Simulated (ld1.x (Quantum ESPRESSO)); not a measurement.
# An RRKJ potential for terbium, from input to tests

Aim: build the potential from the settings below, then test how well it stands in for the atom: other configurations, scattering, ghost states and the plane-wave cutoff that it needs.

Program: ld1.x (Quantum ESPRESSO) 7.5. Reference atom: PBE, scalar-relativistic, spherical and spin-unpolarised. All values are calculated.

## Step 1: Settings

Typed settings, in words:

| Item | Value |
| --- | --- |
| element | terbium (Tb, Z = 65) |
| type | norm-conserving RRKJ (Kleinman–Bylander form) |
| frozen core | [Kr] 4d10 |
| valence charge | 19 |
| reference configuration | 4f8 5s2 5p6 5d1 6s2 6p0 |
| partial waves | 5p (bound): rc 2.30 bohr; 5d (bound): rc 2.10 bohr; 4f (bound): rc 1.00 bohr; 5s (bound): rc 1.85 bohr |
| occupied shells without a wave | 6s |
| local potential | the s channel |
| core correction | Bessel-smoothed model core inside 0.80 bohr |

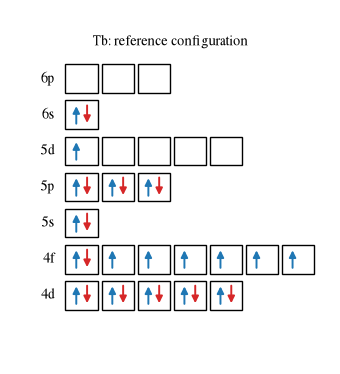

The outer shells as boxes. The arrows follow Hund's rule for the drawing; the calculation itself is spin-unpolarised.

The nodes and maxima of the atom's own shells, from an earlier all-electron run, set the scale for the radii.

All-electron outer shells of the reference configuration (PBE, scalar-relativistic, ld1.x):

| shell | level (eV) | outermost node (bohr) | outermost maximum (bohr) |
| --- | --- | --- | --- |
| 4p | -287.57 | 0.28 | 0.53 |
| 4d | -153.88 | 0.26 | 0.55 |
| 5s | -51.27 | 0.64 | 1.18 |
| 5p | -27.89 | 0.69 | 1.33 |
| 4f | -8.97 | – | 0.55 |
| 6s | -4.19 | 1.57 | 3.32 |
| 5d | -2.42 | 0.77 | 1.94 |
| 6p | -1.33 | 1.89 | 4.54 |

## Step 2: Generating the potential

Tb.in

```
 &input
   title='Tb', zed=65., rel=1, dft='PBE', iswitch=3,
   config='[Xe] 4f8 5d1 6s2 6p0',
   nld=4, rlderiv=2.50, eminld=-6.0, emaxld=5.0, deld=0.02
 /
 &inputp
   pseudotype=2, tm=.false., lloc=0,
   nlcc=.true., new_core_ps=.true., rcore=0.80,
   file_pseudopw='Tb.UPF', file_wfcaegen='ae.wfc', file_wfcncgen='nc.wfc', file_beta='beta', file_chi='chi'
 /
4
5P  2  1   6.00   0.00  2.30  2.30  0.0
5D  3  2   1.00   0.00  2.10  2.10  0.0
4F  4  3   8.00   0.00  1.00  1.00  0.0
5S  1  0   2.00   0.00  1.85  1.85  0.0
 &test
   configts(1)='4f8 5s2 5p6 5d1 6s2 6p0'
 /
```

The run is started by

```console
$ ld1.x < Tb.in > Tb.out
```

Output in Tb.out (without the banner and most projector matrices):

```text
     Program LD1 v.7.5
     --------------------------- All-electron run ----------------------------

     Tb
     scalar relativistic calculation

     atomic number is 65.00
     dft =PBE   lsd =0 sic =0 latt =0  beta=0.20 tr2=1.0E-14
     Exchange-correlation= PBE
                           (   1   4   3   4   0   0   0)
     mesh =1263 r(mesh) =  99.54529 a.u. xmin = -7.00 dx = 0.01250
     1 Ry =  13.60569312 eV, c = 137.03599908

     n l     nl                  e(Ry)          e(Ha)          e(eV)
     1 0     1S 1( 2.00)     -3812.2776     -1906.1388    -51868.6793
     2 0     2S 1( 2.00)      -632.3798      -316.1899     -8603.9655
     2 1     2P 1( 6.00)      -561.9317      -280.9659     -7645.4709
     3 0     3S 1( 2.00)      -140.7124       -70.3562     -1914.4895
     3 1     3P 1( 6.00)      -118.9913       -59.4957     -1618.9595
     4 0     4S 1( 2.00)       -28.2963       -14.1482      -384.9911
     4 1     4P 1( 6.00)       -21.1363       -10.5682      -287.5742
     3 2     3D 1(10.00)       -90.7048       -45.3524     -1234.1010
     5 0     5S 1( 2.00)        -3.7685        -1.8843       -51.2737
     5 1     5P 1( 6.00)        -2.0498        -1.0249       -27.8887
     4 2     4D 1(10.00)       -11.3101        -5.6550      -153.8814
     4 3     4F 1( 8.00)        -0.6593        -0.3296        -8.9697
     5 2     5D 1( 1.00)        -0.1781        -0.0891        -2.4233
     6 0     6S 1( 2.00)        -0.3083        -0.1541        -4.1941
     6 1     6P 1( 0.00)        -0.0979        -0.0489        -1.3320

     final scf error:  6.3E-15 reached in  30 iterations

     Etot =  -23417.588581 Ry,  -11708.794291 Ha, -318612.523920 eV

     Ekin =   25206.967748 Ry,   12603.483874 Ha,  342958.267744 eV
     Encl =  -57202.371831 Ry,  -28601.185916 Ha, -778277.917042 eV
     Eh   =    9088.829806 Ry,    4544.414903 Ha,  123659.829193 eV
     Exc  =    -511.014305 Ry,    -255.507153 Ha,   -6952.703815 eV

     normalization and overlap integrals

     s(1S/1S) =  1.000000  <r> =   0.0215  <r2> =    0.0006  r(max) =   0.0136
     s(2S/2S) =  1.000000  <r> =   0.0915  <r2> =    0.0099  r(max) =   0.0772
     s(2P/2P) =  1.000000  <r> =   0.0809  <r2> =    0.0080  r(max) =   0.0632
     s(3S/3S) =  1.000000  <r> =   0.2394  <r2> =    0.0655  r(max) =   0.2205
     s(3P/3P) =  1.000000  <r> =   0.2381  <r2> =    0.0657  r(max) =   0.2150
     s(4S/4S) =  1.000000  <r> =   0.5408  <r2> =    0.3301  r(max) =   0.5031
     s(4P/4P) =  1.000000  <r> =   0.5726  <r2> =    0.3729  r(max) =   0.5289
     s(3D/3D) =  1.000000  <r> =   0.2165  <r2> =    0.0551  r(max) =   0.1761
     s(5S/5S) =  1.000000  <r> =   1.3068  <r2> =    1.9213  r(max) =   1.1772
     s(5P/5P) =  1.000000  <r> =   1.5341  <r2> =    2.6766  r(max) =   1.3339
     s(4D/4D) =  1.000000  <r> =   0.6214  <r2> =    0.4479  r(max) =   0.5491
     s(4F/4F) =  1.000000  <r> =   0.8408  <r2> =    0.9337  r(max) =   0.5491
     s(5D/5D) =  1.000000  <r> =   2.8486  <r2> =   10.1273  r(max) =   1.9408
     s(6S/6S) =  1.000000  <r> =   3.9380  <r2> =   17.6463  r(max) =   3.3222
     s(6P/6P) =  1.000000  <r> =   5.6020  <r2> =   36.3090  r(max) =   4.5408

     ------------------------ End of All-electron run ------------------------

     --------------------- Generating NC pseudopotential ---------------------

      Generating local pot.: lloc=0, matching radius rcloc =   1.8500

      Computing core charge for nlcc:

       r > 0.81 : true rho core
      Core charge pseudized with two Bessel functions
      Integrated core pseudo-charge :  28.21

      Wfc   5P  rcut= 2.283  Estimated cut-off energy=       35.18 Ry
      This function has    0 nodes for 0 < r <    2.283

      Wfc   5D  rcut= 2.118  Estimated cut-off energy=       51.35 Ry
      This function has    0 nodes for 0 < r <    2.118

      Wfc   4F  rcut= 1.001  Estimated cut-off energy=      295.35 Ry
      This function has    0 nodes for 0 < r <    1.001

     ------------------- End of pseudopotential generation -------------------

     [... the all-electron block is printed once more ...]


     Computing logarithmic derivative in   2.50774
     Message from routine compute phi:
     negative determinant

      ld=  -0.178277 f2ae  0.102208 faenor  0.560514
     Computing logarithmic derivative in   2.50774
     Computing the partial wave expansion
       no projector for channel:   0
     R is outside the sphere for l=    1 j= 0.00
     R is outside the sphere for l=    2 j= 0.00
     R is outside the sphere for l=    3 j= 0.00

     ---------------------- Testing the pseudopotential ----------------------

     Tb
     scalar relativistic calculation

     atomic number is 65.00   valence charge is 19.00
     dft =PBE   lsd =0 sic =0 latt =0  beta=0.20 tr2=1.0E-14
     mesh =1263 r(mesh) =  99.54529 xmin = -7.00 dx = 0.01250

     n l     nl             e AE (Ry)        e PS (Ry)    De AE-PS (Ry)
     4 3     4F   1( 8.00)       -0.65926       -0.65926        0.00000
     1 0     5S   1( 2.00)       -3.76855       -3.76855        0.00000
     2 1     5P   1( 6.00)       -2.04978       -2.04978       -0.00000
     3 2     5D   1( 1.00)       -0.17811       -0.17811       -0.00000
     2 0     6S   1( 2.00)       -0.30826       -0.34562        0.03736  !
     3 1     6P   1( 0.00)       -0.09790       -0.09944        0.00155

     eps = 8.6E-15  iter = 21

     Etot =  -23417.588581 Ry,  -11708.794291 Ha, -318612.523920 eV
     Etotps =  -358.809132 Ry,    -179.404566 Ha,   -4881.846939 eV

     Ekin =     281.188215 Ry,     140.594108 Ha,    3825.760565 eV
     Encl =    -507.027114 Ry,    -253.513557 Ha,   -6898.455325 eV
     Ehrt =     237.732751 Ry,     118.866376 Ha,    3234.518857 eV
     Ecxc =    -139.843597 Ry,     -69.921798 Ha,   -1902.669062 eV
     (Ecc =     -99.503336 Ry,     -49.751668 Ha,   -1353.811852 eV)
     Epseu=    -230.859387 Ry,    -115.429694 Ha,   -3141.001975 eV

     ---------------------- End of pseudopotential test ----------------------
```

Run time: 2.5 s. Hardware: 1 thread of Neoverse-V1, shared host. This counts the later configuration tests of the new file too.

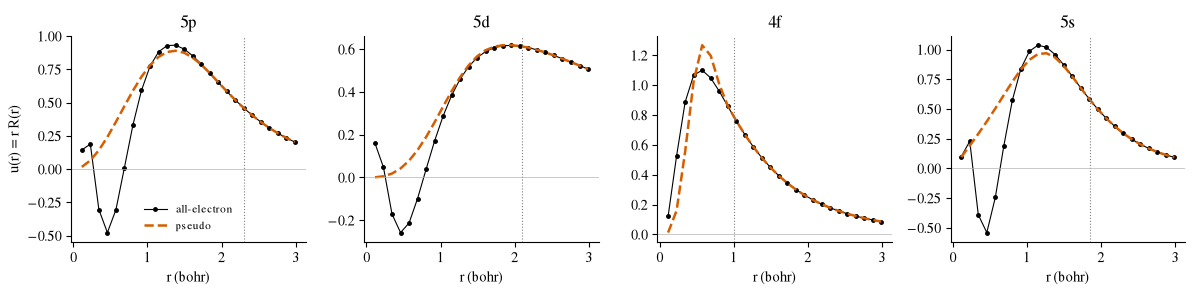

All-electron and pseudo partial waves (5p, 5d, 4f, 5s), with the matching radii dotted. The curves join 26 sampled radii, too few to resolve the innermost nodes.

## Step 3: Transferability test

Tb.test.in

```
 &input
   title='Tb', zed=65., rel=1, dft='PBE', iswitch=2,
   config='[Xe] 4f8 5d1 6s2 6p0'
 /
 &test
   file_pseudo='Tb.UPF', nconf=8,
   configts(1)='4f8 5s2 5p6 5d1 6s2 6p0',
   configts(2)='4f9 5s2 5p6 5d0 6s2 6p0',
   configts(3)='4f9 5s2 5p6 5d0 6s1 6p0',
   configts(4)='4f9 5s2 5p6 5d0 6s0 6p0',
   configts(5)='4f9 5s1 5p6 5d0 6s2 6p0',
   configts(6)='4f9 5s2 5p6 5d0 6s0 6p1',
   configts(7)='4f9 5s2 5p6 5d1 6s1 6p0',
   configts(8)='4f9 5s2 5p6 5d0.5 6s1.5 6p0'
 /
```

The run is started by

```console
$ ld1.x < Tb.test.in > Tb.test.out
```

Tb.test.out, the pseudopotential blocks:

```text
     ---------------------- Testing the pseudopotential ----------------------

     Tb
     scalar relativistic calculation

     atomic number is 65.00   valence charge is 19.00
     dft =PBE   lsd =0 sic =0 latt =0  beta=0.20 tr2=1.0E-14
     mesh =1263 r(mesh) =  99.54529 xmin = -7.00 dx = 0.01250

     n l     nl             e AE (Ry)        e PS (Ry)    De AE-PS (Ry)
     4 3     4F   1( 8.00)       -0.65926       -0.65926        0.00000
     1 0     5S   1( 2.00)       -3.76855       -3.76855        0.00000
     2 1     5P   1( 6.00)       -2.04978       -2.04978       -0.00000
     3 2     5D   1( 1.00)       -0.17811       -0.17811       -0.00000
     2 0     6S   1( 2.00)       -0.30826       -0.34562        0.03736  !
     3 1     6P   1( 0.00)       -0.09790       -0.09944        0.00155

     eps = 9.3E-15  iter = 21

     Etot =  -23417.588581 Ry,  -11708.794291 Ha, -318612.523920 eV
     Etotps =  -358.809134 Ry,    -179.404567 Ha,   -4881.846967 eV

     Ekin =     281.188217 Ry,     140.594108 Ha,    3825.760589 eV
     Encl =    -507.027113 Ry,    -253.513557 Ha,   -6898.455307 eV
     Ehrt =     237.732751 Ry,     118.866375 Ha,    3234.518852 eV
     Ecxc =    -139.843597 Ry,     -69.921798 Ha,   -1902.669064 eV
     (Ecc =     -99.503336 Ry,     -49.751668 Ha,   -1353.811852 eV)
     Epseu=    -230.859392 Ry,    -115.429696 Ha,   -3141.002036 eV

     ---------------------- End of pseudopotential test ----------------------

     ---------------------- Testing the pseudopotential ----------------------

     Tb
     [...]
     n l     nl             e AE (Ry)        e PS (Ry)    De AE-PS (Ry)
     4 3     4F   1( 9.00)       -0.22265       -0.23120        0.00855  !
     1 0     5S   1( 2.00)       -3.48997       -3.50207        0.01210  !
     2 1     5P   1( 6.00)       -1.82491       -1.84083        0.01591  !
     3 2     5D   1( 0.00)       -0.09556       -0.10857        0.01301  !
     2 0     6S   1( 2.00)       -0.27228       -0.30278        0.03050  !
     3 1     6P   1( 0.00)       -0.08613       -0.08934        0.00321

     eps = 5.4E-15  iter = 22

     Etot =  -23417.890058 Ry,  -11708.945029 Ha, -318616.625721 eV
     Etotps =  -359.103948 Ry,    -179.551974 Ha,   -4885.858110 eV
     dEtot_ae =      -0.301477 Ry
     dEtot_ps =      -0.294814 Ry,   Delta E=      -0.006663 Ry

     [...]
     ---------------------- End of pseudopotential test ----------------------

     ---------------------- Testing the pseudopotential ----------------------

     Tb
     [...]
     n l     nl             e AE (Ry)        e PS (Ry)    De AE-PS (Ry)
     4 3     4F   1( 9.00)       -0.68946       -0.73345        0.04399  !
     1 0     5S   1( 2.00)       -3.96157       -4.00687        0.04530  !
     2 1     5P   1( 6.00)       -2.29533       -2.34324        0.04791  !
     3 2     5D   1( 0.00)       -0.51132       -0.55817        0.04685  !
     2 0     6S   1( 1.00)       -0.64230       -0.71587        0.07357  !
     3 1     6P   1( 0.00)       -0.39677       -0.43639        0.03962  !

     eps = 9.1E-15  iter = 16

     Etot =  -23417.437082 Ry,  -11708.718541 Ha, -318610.462666 eV
     Etotps =  -358.599647 Ry,    -179.299823 Ha,   -4878.996747 eV
     dEtot_ae =       0.151499 Ry
     dEtot_ps =       0.209487 Ry,   Delta E=      -0.057988 Ry

     [...]
     ---------------------- End of pseudopotential test ----------------------

     ---------------------- Testing the pseudopotential ----------------------

     Tb
     [...]
     n l     nl             e AE (Ry)        e PS (Ry)    De AE-PS (Ry)
     4 3     4F   1( 9.00)       -1.23653       -1.31972        0.08319  !
     1 0     5S   1( 2.00)       -4.51437       -4.59360        0.07922  !
     2 1     5P   1( 6.00)       -2.84375       -2.92420        0.08045  !
     3 2     5D   1( 0.00)       -0.99868       -1.08014        0.08146  !
     2 0     6S   1( 0.00)       -1.05344       -1.17999        0.12655  !
     3 1     6P   1( 0.00)       -0.73916       -0.83938        0.10022  !

     eps = 7.1E-15  iter = 22

     Etot =  -23416.590081 Ry,  -11708.295041 Ha, -318598.938634 eV
     Etotps =  -357.655347 Ry,    -178.827673 Ha,   -4866.148894 eV
     dEtot_ae =       0.998500 Ry
     dEtot_ps =       1.153787 Ry,   Delta E=      -0.155287 Ry

     [...]
     ---------------------- End of pseudopotential test ----------------------

     ---------------------- Testing the pseudopotential ----------------------

     Tb
     [...]
     n l     nl             e AE (Ry)        e PS (Ry)    De AE-PS (Ry)
     4 3     4F   1( 9.00)       -1.12007       -1.11620       -0.00387
     1 0     5S   1( 1.00)       -4.36382       -4.36627        0.00244
     2 1     5P   1( 6.00)       -2.65281       -2.66485        0.01205  !
     3 2     5D   1( 0.00)       -0.72211       -0.74187        0.01975  !
     2 0     6S   1( 2.00)       -0.75885       -0.82089        0.06204  !
     3 1     6P   1( 0.00)       -0.46987       -0.48940        0.01953  !

     eps = 3.4E-15  iter = 17

     Etot =  -23413.977950 Ry,  -11706.988975 Ha, -318563.398776 eV
     Etotps =  -355.180426 Ry,    -177.590213 Ha,   -4832.475878 eV
     dEtot_ae =       3.610631 Ry
     dEtot_ps =       3.628708 Ry,   Delta E=      -0.018077 Ry

     [...]
     ---------------------- End of pseudopotential test ----------------------

     ---------------------- Testing the pseudopotential ----------------------

     Tb
     [...]
     n l     nl             e AE (Ry)        e PS (Ry)    De AE-PS (Ry)
     4 3     4F   1( 9.00)       -0.78596       -0.84613        0.06017  !
     1 0     5S   1( 2.00)       -4.06137       -4.11878        0.05741  !
     2 1     5P   1( 6.00)       -2.39304       -2.45156        0.05852  !
     3 2     5D   1( 0.00)       -0.58532       -0.63835        0.05303  !
     2 0     6S   1( 0.00)       -0.69782       -0.77563        0.07781  !
     3 1     6P   1( 1.00)       -0.44853       -0.48283        0.03431  !

     eps = 2.5E-15  iter = 22

     Etot =  -23417.189516 Ry,  -11708.594758 Ha, -318607.094359 eV
     Etotps =  -358.313458 Ry,    -179.156729 Ha,   -4875.102953 eV
     dEtot_ae =       0.399065 Ry
     dEtot_ps =       0.495676 Ry,   Delta E=      -0.096611 Ry

     [...]
     ---------------------- End of pseudopotential test ----------------------

     ---------------------- Testing the pseudopotential ----------------------

     Tb
     [...]
     n l     nl             e AE (Ry)        e PS (Ry)    De AE-PS (Ry)
     4 3     4F   1( 9.00)       -0.16516       -0.18567        0.02052  !
     1 0     5S   1( 2.00)       -3.42622       -3.44435        0.01813  !
     2 1     5P   1( 6.00)       -1.76618       -1.78611        0.01992  !
     3 2     5D   1( 1.00)       -0.06939       -0.08394        0.01455  !
     2 0     6S   1( 1.00)       -0.25509       -0.28849        0.03340  !
     3 1     6P   1( 0.00)       -0.08227       -0.08719        0.00492

     eps = 6.2E-15  iter = 20

     Etot =  -23417.708250 Ry,  -11708.854125 Ha, -318614.152090 eV
     Etotps =  -358.903974 Ry,    -179.451987 Ha,   -4883.137331 eV
     dEtot_ae =      -0.119668 Ry
     dEtot_ps =      -0.094840 Ry,   Delta E=      -0.024828 Ry

     [...]
     ---------------------- End of pseudopotential test ----------------------

     ---------------------- Testing the pseudopotential ----------------------

     Tb
     [...]
     n l     nl             e AE (Ry)        e PS (Ry)    De AE-PS (Ry)
     4 3     4F   1( 9.00)       -0.18834       -0.20436        0.01602  !
     1 0     5S   1( 2.00)       -3.45231       -3.46878        0.01647  !
     2 1     5P   1( 6.00)       -1.79003       -1.80921        0.01917  !
     3 2     5D   1( 0.50)       -0.07886       -0.09338        0.01452  !
     2 0     6S   1( 1.50)       -0.26123       -0.29365        0.03242  !
     3 1     6P   1( 0.00)       -0.08257       -0.08709        0.00451

     eps = 4.1E-15  iter = 17

     Etot =  -23417.800269 Ry,  -11708.900135 Ha, -318615.404078 eV
     Etotps =  -359.005245 Ry,    -179.502622 Ha,   -4884.515190 eV
     dEtot_ae =      -0.211688 Ry
     dEtot_ps =      -0.196111 Ry,   Delta E=      -0.015577 Ry

     [...]
     ---------------------- End of pseudopotential test ----------------------
```

Energies count from the reference configuration 4f8 5s2 5p6 5d1 6s2 6p0; the error is all-electron less pseudo.

```csv
valence configuration,charge,ΔE all-electron (eV),error AE − PS (meV)
4f9 5s2 5p6 5d0 6s2 6p0,0,-4.102,-91
4f9 5s2 5p6 5d0 6s1 6p0,+1,2.061,-789
4f9 5s2 5p6 5d0 6s0 6p0,+2,13.585,-2113
4f9 5s1 5p6 5d0 6s2 6p0,+1,49.125,-246
4f9 5s2 5p6 5d0 6s0 6p1,+1,5.430,-1314
4f9 5s2 5p6 5d1 6s1 6p0,0,-1.628,-338
4f9 5s2 5p6 5d0.5 6s1.5 6p0,0,-2.880,-212
```

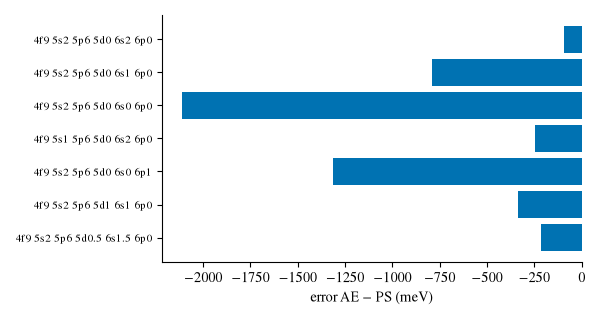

Error of the potential in each test configuration.

## Step 4: Scattering by logarithmic derivatives

Taken from the files of the generation run. The phase is arctan(r·u′/u) with u = r·R, unwrapped, with energies in Ry. A pole is an energy at which the radial function vanishes at the test radius. The pseudo phase is shifted by a multiple of π to meet the all-electron one at the reference energy. Levels narrower than the energy grid can be missing from the poles. The last column is the largest difference on the grid between −1 and +1 Ry.

| channel | radius (bohr) | reference (Ry) | poles AE | poles PS | window around the reference with phases within 0.05 rad (Ry) | largest difference near zero (rad) |
| --- | --- | --- | --- | --- | --- | --- |
| s | 2.51 | -3.77 | -3.61, 4.54 | -3.61, 2.89 | below -0.9 | 0.748 |
| p | 2.51 | -2.05 | -1.66 | -1.66 | below 1.2 | 0.022 |
| d | 2.51 | -0.18 | 1.17 | 1.17 | below 4.3 | 0.000 |
| f | 2.51 | -0.66 | -0.61, 4.68 | -0.61, 4.87 | the whole range | 0.006 |

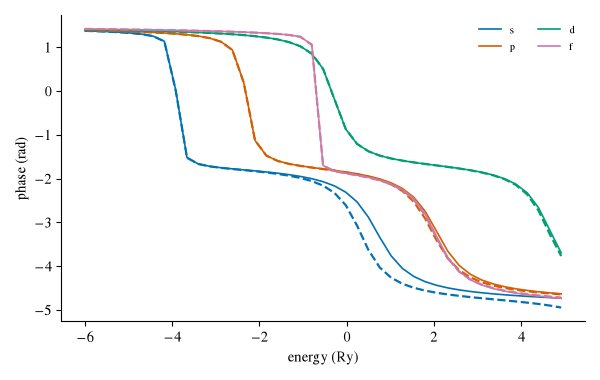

All-electron (solid) and pseudo (dashed) phases against energy.

## Step 5: Plane-wave convergence, by spherical Bessel functions

This step uses the generator's waves and projectors in a separate script. Basis: spherical Bessel functions vanishing at 20 bohr, q² up to the cutoff; potential fixed at the reference.

All-electron valence levels (Ry): 5p -2.0498, 6p -0.0979, 5d -0.1781, 4f -0.6593, 5s -3.7685, 6s -0.3083. The lowest levels of each channel (Ry) by cutoff; the last column sums, over occupied levels, occupation times the distance from the level at 400 Ry. A positive value at high cutoff is not a bound level.

```tsv
cutoff (Ry)	p #1	p #2	d #1	f #1	s #1	s #2	Σ f·Δε (mRy)
8	-1.9315	-0.0888	-0.1213	0.0962	-3.5975	-0.3331	7178.1
15	-2.0489	-0.0986	-0.1740	0.0962	-3.7020	-0.3362	6205.5
25	-2.0496	-0.0991	-0.1772	0.0962	-3.7597	-0.3442	6066.5
40	-2.0498	-0.0994	-0.1781	0.0962	-3.7652	-0.3451	6052.0
55	-2.0498	-0.0994	-0.1781	0.0962	-3.7682	-0.3455	6045.0
90	-2.0498	-0.0994	-0.1781	0.0962	-3.7685	-0.3456	6044.1
120	-2.0498	-0.0994	-0.1781	0.0961	-3.7685	-0.3456	6043.4
180	-2.0498	-0.0994	-0.1781	-0.6106	-3.7685	-0.3456	389.7
260	-2.0498	-0.0994	-0.1781	-0.6582	-3.7685	-0.3456	8.6
400	-2.0498	-0.0994	-0.1781	-0.6593	-3.7685	-0.3456	0.0
```

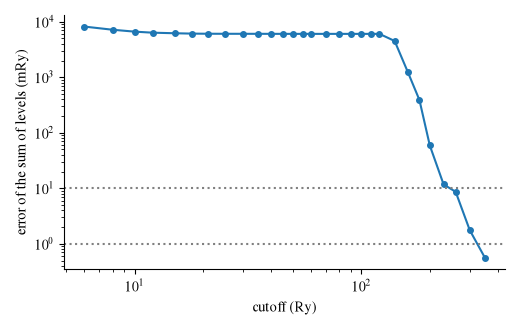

Occupation-weighted error of the valence levels against the cutoff; the dotted lines mark 10 and 1 mRy.

The sum stays within 10 mRy from 260 Ry and within 1 mRy only somewhere over 300 Ry. The sum leaves out empty levels, which can need more. Ghost test: no level below the all-electron spectrum of its channel (p, d, f, s tested).

## Step 6: Outcome

| quantity | value |
| --- | --- |
| cutoffs for 10 and 1 mRy, occupied levels | 260 Ry and over 300 Ry |
| bound ghosts | none found |
| largest miss of a reference level | 508 meV (6s) |
| largest test error (AE − PS) | -2113 meV, for 4f9 5s2 5p6 5d0 6s0 6p0 |
| largest phase difference near zero energy, channels read | 0.748 rad |

What this shows: Already in the reference configuration the 6s level is off by 508 meV; it has no partial wave or projector of its own. By total energies transferability is poor: the largest error is 2113 meV on 13.6 eV, for 4f9 5s2 5p6 5d0 6s0 6p0. By its cutoff, 260 Ry for the looser tolerance, it is very hard. The tighter tolerance needs over 300 Ry, and converged work needs a cutoff nearer that. The slowest occupied level is 4f: taken alone it needs 300 Ry to come within 1 mRy, against 50 Ry for 5s. It is free of bound ghosts as far as tested. Near zero energy the largest phase difference among the channels read is 0.75 rad, in the s channel. These are tests on the free atom; a crystal test is still owed.
